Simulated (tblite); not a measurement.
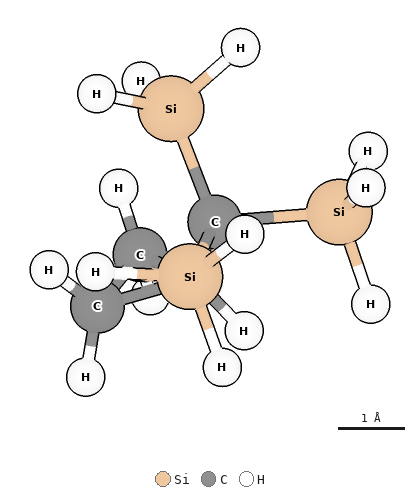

**Figure 1.** The starting structure (ball-and-stick view, seen at a tilt).

## Run report: C4H14Si3, geometry relaxation (part 1 of 2)

- system: C4H14Si3, SMILES [SiH3]C([SiH3])([SiH3])C1CC1
- method: GFN2-xTB geometry optimisation, gas phase (tblite 0.8.0)

It belongs to a series of runs on one base structure; here: H on C replaced by cPr.

## The input
```
{"job": {"kind": "relax", "xc": "GFN2-xTB", "basis": "xTB"}, "charge": 0, "multiplicity": 1}
Si     0.825300    -0.836700    -1.683200
C      0.411500    -0.010300    -0.040200
Si     1.763000     1.309600     0.104900
Si     0.647200    -1.164600     1.374400
C     -0.869800     0.726700    -0.073200
C     -2.057400    -0.167100    -0.421700
C     -1.984400     0.591300     0.878900
H      2.297700    -1.038100    -1.747600
H      0.512100     0.146600    -2.724600
H      0.080600    -2.086300    -1.831200
H      1.347900     2.359700    -0.875000
H      1.803300     1.816800     1.468500
H      3.009900     0.745200    -0.362400
H      2.061100    -1.036400     1.852600
H      0.569500    -2.596800     0.982800
H     -0.297900    -0.958500     2.477200
H     -0.825700     1.724500    -0.569600
H     -1.945800    -1.255100    -0.340700
H     -2.712300     0.211500    -1.218600
H     -2.706200     1.451900     0.909400
H     -1.938600     0.083100     1.838800
```

The first line tells a small driver script what to run in tblite; the rest is the geometry in Å.

Launched with:
```bash
OMP_NUM_THREADS=1 python <driver script> task.json out
```

## The program's output
```
step      E/eV     max force
  0    -566.66319    1.993
  1    -566.84143    0.859
  2    -566.92784    0.604
  3    -566.96867    0.515
  4    -567.02485    0.495
  5    -567.06589    0.557
  6    -567.09750    0.419
  7    -567.11797    0.302
  8    -567.13752    0.330
  9    -567.15564    0.309
 10    -567.17023    0.273
 11    -567.17911    0.197
 12    -567.18478    0.171
 13    -567.19074    0.176
 14    -567.19691    0.188
 15    -567.20182    0.161
 16    -567.20504    0.122
 17    -567.20765    0.125
 18    -567.21058    0.132
 19    -567.21409    0.158
 20    -567.21806    0.167
 21    -567.22239    0.209
 22    -567.22701    0.214
 23    -567.23161    0.161
 24    -567.23603    0.181
 25    -567.24048    0.178
 26    -567.24560    0.219
 27    -567.25223    0.227
 28    -567.26038    0.232
 29    -567.26865    0.215
 30    -567.27597    0.213
 31    -567.28255    0.210
 32    -567.28840    0.206
 33    -567.29398    0.210
 34    -567.30036    0.212
 35    -567.30808    0.216
 36    -567.31616    0.238
 37    -567.32281    0.164
 38    -567.32708    0.155
 39    -567.33026    0.229
 40    -567.33485    0.168
 41    -567.34159    0.140
 42    -567.34496    0.096
 43    -567.34804    0.097
 44    -567.34980    0.108
 45    -567.35182    0.089
 46    -567.35426    0.109
 47    -567.35714    0.131
 48    -567.35986    0.157
 49    -567.36206    0.143
 50    -567.36430    0.114
 51    -567.36706    0.112
 52    -567.36977    0.138
 53    -567.37247    0.129
 54    -567.37521    0.123
 55    -567.37792    0.145
 56    -567.38014    0.113
 57    -567.38142    0.062
 58    -567.38198    0.050
 59    -567.38226    0.035
 60    -567.38254    0.038
 61    -567.38285    0.049
 62    -567.38316    0.059
 63    -567.38337    0.042
 64    -567.38351    0.029
 65    -567.38360    0.024
 66    -567.38365    0.016
 67    -567.38369    0.012
 68    -567.38372    0.016
 69    -567.38377    0.019
 70    -567.38382    0.017
 71    -567.38387    0.012
 72    -567.38390    0.012
 73    -567.38392    0.011
 74    -567.38395    0.011
 75    -567.38396    0.009
```

## Trajectory as extended XYZ (Å, eV, eV/Å), 23 of the 76 frames kept, from step=0 to step=75
```
21
Properties=species:S:1:pos:R:3:forces:R:3 step=0 energy=-566.66319
Si    0.8253   -0.8367   -1.6832    0.2630  -0.0630  -0.5100
C     0.4115   -0.0103   -0.0402    1.1290   0.8610   0.0350
Si    1.7630    1.3096    0.1049   -0.0950   0.7380  -0.3370
Si    0.6472   -1.1646    1.3744    0.6990  -1.4010   1.0680
C    -0.8698    0.7267   -0.0732   -0.8660  -0.1620  -1.0940
C    -2.0574   -0.1671   -0.4217   -0.2750   0.5780  -0.0020
C    -1.9844    0.5913    0.8789   -1.7590   0.8840   0.3090
H     2.2977   -1.0381   -1.7476   -0.4410  -0.2380  -0.0480
H     0.5121    0.1466   -2.7246   -0.0970  -0.1400  -0.1140
H     0.0806   -2.0863   -1.8312    0.0610   0.0090  -0.1110
H     1.3479    2.3597   -0.8750    0.2870  -0.1270   0.3750
H     1.8033    1.8168    1.4685    0.1060   0.1780   0.0390
H     3.0099    0.7452   -0.3624    0.4070   0.0810   0.1570
H     2.0611   -1.0364    1.8526   -0.4770  -0.0500   0.0290
H     0.5695   -2.5968    0.9828   -0.1510   0.2530   0.0450
H    -0.2979   -0.9585    2.4772    0.2520  -0.0410   0.0240
H    -0.8257    1.7245   -0.5696   -0.1390  -0.8880   0.1300
H    -1.9458   -1.2551   -0.3407    0.0780   0.6570  -0.3320
H    -2.7123    0.2115   -1.2186    0.0740  -0.5030   0.5860
H    -2.7062    1.4519    0.9094    0.8640  -0.6820   0.2060
H    -1.9386    0.0831    1.8388    0.0790   0.0560  -0.4570
21
Properties=species:S:1:pos:R:3:forces:R:3 step=3 energy=-566.96867
Si    0.8337   -0.8359   -1.7010   -0.1320   0.1330   0.1810
C     0.4514    0.0173   -0.0257   -0.0650  -0.1930   0.1430
Si    1.7736    1.3508    0.0947    0.2610   0.0690   0.1520
Si    0.6764   -1.2146    1.4107   -0.0880   0.1830  -0.1800
C    -0.8985    0.7036   -0.1072    0.1950  -0.2130   0.2500
C    -2.0783   -0.1481   -0.4151   -0.1900  -0.0530  -0.0140
C    -2.0348    0.6043    0.8772    0.2190  -0.0560  -0.2330
H     2.2772   -1.0562   -1.7526   -0.0060  -0.2560  -0.0980
H     0.5047    0.1389   -2.7362   -0.1030  -0.0670  -0.1910
H     0.0845   -2.0853   -1.8391    0.0380   0.0330  -0.0960
H     1.3641    2.3643   -0.8603    0.1110   0.3810  -0.0880
H     1.8114    1.8301    1.4698    0.1310   0.2210   0.0380
H     3.0318    0.7552   -0.3493    0.1840   0.2090   0.1920
H     2.0451   -1.0404    1.8616    0.2170  -0.0570   0.2690
H     0.5585   -2.5966    0.9822   -0.1440  -0.2930  -0.0700
H    -0.2830   -0.9622    2.4827    0.1470  -0.0710   0.1340
H    -0.8376    1.6835   -0.5736   -0.1510  -0.1700  -0.2620
H    -1.9414   -1.2157   -0.3593    0.0180  -0.0490  -0.1050
H    -2.7241    0.1875   -1.1981   -0.4880  -0.0410  -0.1600
H    -2.6871    1.4507    0.9254   -0.1440   0.4080   0.1850
H    -1.9363    0.0857    1.8129   -0.0110  -0.1180  -0.0450
21
Properties=species:S:1:pos:R:3:forces:R:3 step=7 energy=-567.11797
Si    0.8221   -0.8140   -1.6899    0.0750  -0.0720  -0.1220
C     0.4717    0.0195   -0.0005   -0.1370   0.1410  -0.1420
Si    1.8070    1.3911    0.1074   -0.2190  -0.0540   0.0060
Si    0.6947   -1.2382    1.4125    0.0790  -0.0470   0.0420
C    -0.9035    0.6711   -0.1072   -0.1470   0.1440  -0.2110
C    -2.1228   -0.1450   -0.4283    0.0980  -0.0390   0.0260
C    -2.0475    0.6193    0.8624    0.0090  -0.0870   0.0050
H     2.2544   -1.1216   -1.7769   -0.0590  -0.0590  -0.0360
H     0.4787    0.1142   -2.7765   -0.0220  -0.0900   0.0570
H     0.0931   -2.0741   -1.8637   -0.0530   0.0640  -0.0060
H     1.4073    2.4357   -0.8540    0.1650  -0.0100   0.1660
H     1.8470    1.8910    1.4812    0.0760   0.1430  -0.0400
H     3.0903    0.8088   -0.2981    0.0200   0.1750   0.1330
H     2.0646   -1.0609    1.9199   -0.0960  -0.1400   0.0180
H     0.5220   -2.6365    0.9737   -0.0220   0.1580   0.0540
H    -0.2394   -0.9813    2.5144    0.1140  -0.0690   0.0170
H    -0.8680    1.6169   -0.6309    0.0950   0.1500  -0.1770
H    -1.9470   -1.2085   -0.3897   -0.2690  -0.1060   0.0860
H    -2.8173    0.1606   -1.2031    0.1370   0.0140   0.1430
H    -2.6749    1.5026    0.9678    0.2110  -0.1730  -0.0590
H    -1.9415    0.0661    1.7788   -0.0560  -0.0440   0.0400
21
Properties=species:S:1:pos:R:3:forces:R:3 step=10 energy=-567.17023
Si    0.8241   -0.8139   -1.6958    0.0120  -0.0670  -0.0400
C     0.4561    0.0300   -0.0125    0.1300  -0.0610   0.0130
Si    1.7914    1.3937    0.1189    0.1210   0.1490   0.0760
Si    0.7052   -1.2399    1.4073   -0.0510   0.1200  -0.0050
C    -0.9178    0.6803   -0.1312    0.1300  -0.1930  -0.1430
C    -2.1275   -0.1548   -0.4339   -0.1250  -0.0480   0.1120
C    -2.0401    0.6132    0.8586    0.0290  -0.1510  -0.0880
H     2.2421   -1.1581   -1.7930    0.0430  -0.0020  -0.0050
H     0.4644    0.0919   -2.7864   -0.0050   0.0300  -0.0340
H     0.0860   -2.0610   -1.8745   -0.1310  -0.0590   0.0140
H     1.4490    2.4682   -0.8294    0.0580  -0.0450   0.1040
H     1.8729    1.9388    1.4796   -0.0400   0.0210  -0.0800
H     3.1132    0.8597   -0.2550   -0.1400   0.0850   0.1050
H     2.0649   -1.0918    1.9480   -0.0640  -0.0880  -0.0900
H     0.5036   -2.6318    0.9772   -0.0010   0.0880  -0.0140
H    -0.2050   -0.9999    2.5319    0.0380  -0.0080   0.0080
H    -0.8677    1.6159   -0.6831   -0.0640  -0.0010   0.0240
H    -1.9913   -1.2310   -0.3860   -0.1120   0.1890   0.0600
H    -2.8391    0.1565   -1.1900    0.1270   0.0070   0.0860
H    -2.6431    1.5014    0.9750   -0.0720   0.0010  -0.0510
H    -1.9503    0.0495    1.7739    0.1150   0.0330  -0.0520
21
Properties=species:S:1:pos:R:3:forces:R:3 step=14 energy=-567.19691
Si    0.8266   -0.8271   -1.7070    0.0110  -0.0380  -0.0520
C     0.4731    0.0297   -0.0242   -0.0280   0.0480  -0.0650
Si    1.7937    1.4126    0.1367   -0.0990  -0.0230  -0.0120
Si    0.7011   -1.2244    1.4022    0.0190  -0.0690   0.0330
C    -0.9109    0.6582   -0.1573   -0.0530   0.0560   0.1010
C    -2.1404   -0.1625   -0.4270    0.0930   0.0030  -0.0810
C    -2.0276    0.6056    0.8495    0.0370   0.1130   0.0470
H     2.2446   -1.1787   -1.8037   -0.0030  -0.0010  -0.0170
H     0.4574    0.0842   -2.7966    0.0370  -0.0240   0.0250
H     0.0572   -2.0632   -1.8764   -0.0460   0.0240   0.0330
H     1.4785    2.4862   -0.8040   -0.0450   0.0880  -0.0520
H     1.8768    1.9737    1.4778   -0.0840   0.0590   0.1580
H     3.1112    0.8973   -0.2141    0.1250  -0.0690   0.0130
H     2.0589   -1.1242    1.9452    0.0390  -0.0170  -0.0780
H     0.4918   -2.6130    0.9743   -0.0400   0.0230  -0.0510
H    -0.1836   -1.0081    2.5469   -0.0370   0.0620   0.0300
H    -0.8799    1.6019   -0.7036    0.0030  -0.1280   0.0060
H    -2.0336   -1.2317   -0.3709   -0.0240  -0.1440   0.0370
H    -2.8406    0.1613   -1.1794   -0.0450   0.0450  -0.0630
H    -2.6345    1.4942    0.9677    0.0270  -0.0240  -0.0240
H    -1.9288    0.0449    1.7634    0.1120   0.0160   0.0130
21
Properties=species:S:1:pos:R:3:forces:R:3 step=17 energy=-567.20765
Si    0.8281   -0.8381   -1.7162   -0.0020   0.0230   0.0390
C     0.4799    0.0304   -0.0344   -0.0340  -0.0160   0.0610
Si    1.7895    1.4223    0.1462    0.0330   0.0380   0.0060
Si    0.6988   -1.2201    1.4016    0.0230  -0.0340   0.0140
C    -0.9077    0.6490   -0.1591   -0.0010   0.0090  -0.0510
C    -2.1395   -0.1682   -0.4296   -0.0170  -0.0370   0.0480
C    -2.0159    0.6093    0.8484   -0.0530  -0.0830  -0.0210
H     2.2473   -1.1879   -1.8109   -0.0300  -0.0160  -0.0200
H     0.4593    0.0791   -2.7998    0.0360  -0.0220  -0.0020
H     0.0355   -2.0628   -1.8724    0.0000   0.0370   0.0250
H     1.4860    2.5041   -0.7976   -0.0350   0.0040   0.0060
H     1.8650    1.9951    1.4932   -0.1080  -0.0290   0.0000
H     3.1195    0.9072   -0.1914   -0.0140  -0.0180   0.0440
H     2.0619   -1.1421    1.9314    0.0520   0.0040  -0.0570
H     0.4808   -2.6018    0.9651   -0.0680  -0.0320  -0.0500
H    -0.1782   -1.0031    2.5569    0.0130   0.0580  -0.0300
H    -0.8864    1.5820   -0.7128    0.0480   0.0510  -0.1030
H    -2.0566   -1.2434   -0.3587   -0.0010   0.0370  -0.0200
H    -2.8432    0.1686   -1.1806    0.0780  -0.0470   0.0570
H    -2.6310    1.4907    0.9610    0.0440   0.0330   0.0300
H    -1.9020    0.0467    1.7593    0.0350   0.0400   0.0250
21
Properties=species:S:1:pos:R:3:forces:R:3 step=20 energy=-567.21806
Si    0.8290   -0.8434   -1.7164   -0.0220   0.0670   0.1210
C     0.4812    0.0310   -0.0335    0.0880   0.0090   0.0470
Si    1.7876    1.4363    0.1553    0.0030  -0.0370   0.0270
Si    0.7018   -1.2259    1.4037   -0.0250   0.0520  -0.1000
C    -0.9077    0.6443   -0.1674    0.0540  -0.0420  -0.0480
C    -2.1381   -0.1790   -0.4249   -0.0320   0.0120   0.0540
C    -2.0131    0.6045    0.8455    0.1100   0.0750   0.0080
H     2.2437   -1.2000   -1.8218    0.0010  -0.0350  -0.0030
H     0.4697    0.0698   -2.8028    0.0160   0.0180  -0.0380
H     0.0152   -2.0540   -1.8628    0.0120   0.0120   0.0140
H     1.4840    2.5225   -0.7918    0.0060  -0.0800   0.0620
H     1.8289    2.0092    1.5111   -0.0830  -0.0710  -0.1160
H     3.1270    0.9103   -0.1616   -0.1410   0.0590   0.0680
H     2.0764   -1.1577    1.9047    0.0230  -0.0170  -0.0350
H     0.4553   -2.5975    0.9457   -0.0570  -0.0120   0.0100
H    -0.1712   -0.9846    2.5603    0.0760   0.0140  -0.0430
H    -0.8829    1.5682   -0.7406   -0.0020  -0.0080  -0.0290
H    -2.0760   -1.2534   -0.3510    0.0700  -0.0110  -0.0160
H    -2.8338    0.1670   -1.1742   -0.0410  -0.0410  -0.0240
H    -2.6178    1.4922    0.9608   -0.0130   0.0090   0.0340
H    -1.8682    0.0570    1.7613   -0.0400   0.0270   0.0060
21
Properties=species:S:1:pos:R:3:forces:R:3 step=24 energy=-567.23603
Si    0.8302   -0.8401   -1.7006    0.0580  -0.0350  -0.1680
C     0.4961    0.0376   -0.0295   -0.0860  -0.0320  -0.1250
Si    1.7743    1.4505    0.1759   -0.1100  -0.0290  -0.0040
Si    0.7065   -1.2291    1.3866    0.0400  -0.0410  -0.0110
C    -0.8970    0.6306   -0.1902   -0.0220   0.0440   0.0540
C    -2.1375   -0.1942   -0.4088    0.0650   0.0380  -0.0490
C    -1.9821    0.6157    0.8431   -0.0350   0.0290   0.0010
H     2.2345   -1.2300   -1.8396   -0.0100  -0.0260   0.0480
H     0.4928    0.0564   -2.8125    0.0090   0.0210   0.0330
H    -0.0156   -2.0323   -1.8405    0.0450   0.0360   0.0250
H     1.4828    2.5344   -0.7672   -0.0040  -0.0120  -0.0420
H     1.7445    2.0196    1.5207   -0.0420   0.0170   0.0960
H     3.1122    0.9297   -0.0925    0.0660   0.0040   0.0140
H     2.1010   -1.1925    1.8462   -0.0620  -0.0550  -0.0420
H     0.3962   -2.5878    0.9178   -0.0240   0.0410   0.0700
H    -0.1363   -0.9500    2.5553    0.0930  -0.0170  -0.0020
H    -0.8771    1.5376   -0.7941   -0.0150  -0.0550   0.0340
H    -2.0918   -1.2713   -0.3377    0.1000   0.0610   0.0640
H    -2.8279    0.1528   -1.1649   -0.0560  -0.0440   0.0490
H    -2.5955    1.4967    0.9668    0.0150   0.0350  -0.0260
H    -1.8192    0.0827    1.7652   -0.0260   0.0210  -0.0190
21
Properties=species:S:1:pos:R:3:forces:R:3 step=27 energy=-567.25223
Si    0.8409   -0.8413   -1.7129   -0.0010  -0.0370  -0.0450
C     0.4995    0.0356   -0.0490    0.0060  -0.1140  -0.0050
Si    1.7433    1.4577    0.1991    0.1360   0.0580   0.0650
Si    0.7155   -1.2349    1.3609   -0.0650   0.0330  -0.0160
C    -0.8888    0.6223   -0.2048   -0.0320   0.0090  -0.0820
C    -2.1286   -0.2011   -0.3992   -0.1020  -0.0240   0.0850
C    -1.9538    0.6348    0.8406   -0.1720  -0.1440  -0.0340
H     2.2268   -1.2687   -1.8476    0.1210  -0.0410   0.0400
H     0.5159    0.0505   -2.8205   -0.0140   0.1150  -0.0990
H    -0.0373   -2.0059   -1.8154   -0.0100  -0.0780  -0.0450
H     1.4837    2.5418   -0.7491   -0.0220   0.0150  -0.0830
H     1.6529    2.0322    1.5431   -0.0390  -0.0200   0.0350
H     3.1037    0.9560   -0.0172   -0.0220   0.0290   0.0280
H     2.1146   -1.2408    1.7817    0.0660  -0.0690  -0.0240
H     0.3313   -2.5721    0.9065   -0.0270  -0.0740   0.0380
H    -0.0782   -0.9211    2.5509    0.0500   0.0010   0.0540
H    -0.8765    1.4985   -0.8416    0.0030   0.1950  -0.0310
H    -2.0842   -1.2776   -0.3109    0.0860   0.0780   0.0920
H    -2.8385    0.1292   -1.1476    0.0270  -0.0250   0.0800
H    -2.5720    1.5102    0.9676    0.0130   0.0910  -0.0730
H    -1.7794    0.1114    1.7649   -0.0040   0.0010   0.0200
21
Properties=species:S:1:pos:R:3:forces:R:3 step=31 energy=-567.28255
Si    0.8649   -0.8510   -1.7538   -0.0150   0.0470   0.0610
C     0.5071    0.0244   -0.0921   -0.0080   0.1590   0.0590
Si    1.7005    1.4776    0.2522   -0.0340   0.0280  -0.0680
Si    0.7220   -1.2463    1.3105    0.0020  -0.0520   0.0570
C    -0.8851    0.6145   -0.2485   -0.0260   0.0300   0.0260
C    -2.1283   -0.2149   -0.3653    0.0290  -0.0410  -0.0300
C    -1.9277    0.6578    0.8322    0.1270   0.1380   0.0110
H     2.2387   -1.3482   -1.8474   -0.0320   0.0460  -0.0040
H     0.5598    0.0686   -2.8555    0.0640  -0.0540  -0.0050
H    -0.0724   -1.9764   -1.7850    0.0400  -0.0710  -0.1940
H     1.4800    2.5445   -0.7320    0.0010  -0.0140   0.0000
H     1.4700    2.0416    1.5872    0.0000  -0.0320  -0.0420
H     3.0795    1.0128    0.1293    0.0700   0.0040   0.0390
H     2.1444   -1.3526    1.6473   -0.0130  -0.0750  -0.0800
H     0.2044   -2.5554    0.9059   -0.0060  -0.0560   0.0370
H     0.0500   -0.8681    2.5535   -0.0030   0.0300   0.0740
H    -0.8764    1.4699   -0.9219   -0.0460   0.0530   0.1170
H    -2.0382   -1.2781   -0.2323   -0.0460  -0.1350   0.0540
H    -2.8616    0.0760   -1.0997   -0.0820  -0.0260  -0.0450
H    -2.5251    1.5516    0.9464   -0.0120  -0.0200  -0.0740
H    -1.7155    0.1688    1.7685   -0.0080   0.0390   0.0060
21
Properties=species:S:1:pos:R:3:forces:R:3 step=34 energy=-567.30036
Si    0.8690   -0.8474   -1.7586   -0.0160  -0.0070   0.0230
C     0.5052    0.0363   -0.0953   -0.0560  -0.1510  -0.0190
Si    1.6927    1.4850    0.2575    0.0030  -0.0430  -0.0320
Si    0.7180   -1.2551    1.3035   -0.0090   0.0210   0.0100
C    -0.8891    0.6218   -0.2583    0.0550  -0.0130   0.0630
C    -2.1284   -0.2229   -0.3543    0.0890   0.0400  -0.0070
C    -1.9151    0.6760    0.8303   -0.0800  -0.0710  -0.0200
H     2.2455   -1.3589   -1.8395   -0.1320   0.1020   0.0050
H     0.5828    0.0767   -2.8705    0.0790  -0.1270   0.0920
H    -0.0657   -1.9861   -1.8161    0.1220   0.0860  -0.1510
H     1.4736    2.5354   -0.7384    0.0160   0.0630  -0.0280
H     1.4198    2.0278    1.5901    0.0170   0.0370  -0.0030
H     3.0777    1.0274    0.1691    0.0450   0.0170   0.0290
H     2.1505   -1.3973    1.5953   -0.0740  -0.0520  -0.0780
H     0.1721   -2.5661    0.9223    0.0060   0.0620   0.0430
H     0.0883   -0.8509    2.5667    0.0330  -0.0060  -0.0170
H    -0.8839    1.4910   -0.9161   -0.0530  -0.0780   0.0410
H    -2.0158   -1.2882   -0.1955   -0.1030   0.1390  -0.0320
H    -2.8786    0.0515   -1.0868    0.0720  -0.1140   0.0990
H    -2.5180    1.5676    0.9214   -0.0320  -0.0050  -0.0050
H    -1.7095    0.1936    1.7728    0.0190   0.1010  -0.0120
21
Properties=species:S:1:pos:R:3:forces:R:3 step=38 energy=-567.32708
Si    0.8777   -0.8498   -1.7682    0.0200  -0.0170  -0.0030
C     0.5068    0.0287   -0.1144    0.0250   0.0370   0.0720
Si    1.6645    1.4981    0.2823    0.0410  -0.0200   0.0440
Si    0.7133   -1.2662    1.2796    0.0250  -0.0590   0.0660
C    -0.8826    0.6160   -0.2791   -0.0920  -0.0200   0.0600
C    -2.1154   -0.2365   -0.3250   -0.0630  -0.0050   0.0840
C    -1.8920    0.7040    0.8217   -0.0410  -0.0140   0.0400
H     2.2315   -1.3872   -1.8354    0.1150   0.0270   0.0300
H     0.6495    0.0594   -2.8893    0.0130   0.0700  -0.0500
H    -0.0571   -1.9699   -1.8874   -0.0360  -0.0420  -0.0780
H     1.4795    2.5461   -0.7310    0.0310  -0.0250   0.0410
H     1.2864    2.0351    1.6020    0.0610  -0.0010  -0.1430
H     3.0738    1.0865    0.3035   -0.1050   0.0260  -0.0070
H     2.1521   -1.5237    1.4502   -0.1200   0.0070  -0.0360
H     0.0726   -2.5508    0.9486   -0.0090   0.1210   0.0500
H     0.2023   -0.8081    2.5841    0.0580  -0.0410  -0.1240
H    -0.9069    1.4767   -0.9446    0.0710  -0.1030  -0.0890
H    -2.0123   -1.2893   -0.1210    0.0500  -0.0700   0.0100
H    -2.8979   -0.0205   -1.0358    0.0180   0.0790  -0.0610
H    -2.4949    1.5971    0.8794   -0.0550   0.0210   0.0350
H    -1.6598    0.2712    1.7794   -0.0070   0.0290   0.0590
```

Cost: the GFN2-xTB geometry optimisation behind this (21 atoms in its input) needed 0.63 s of wall time on one thread of Arm Neoverse V2, with a peak memory of 0.18 GiB. The host was shared with other jobs.
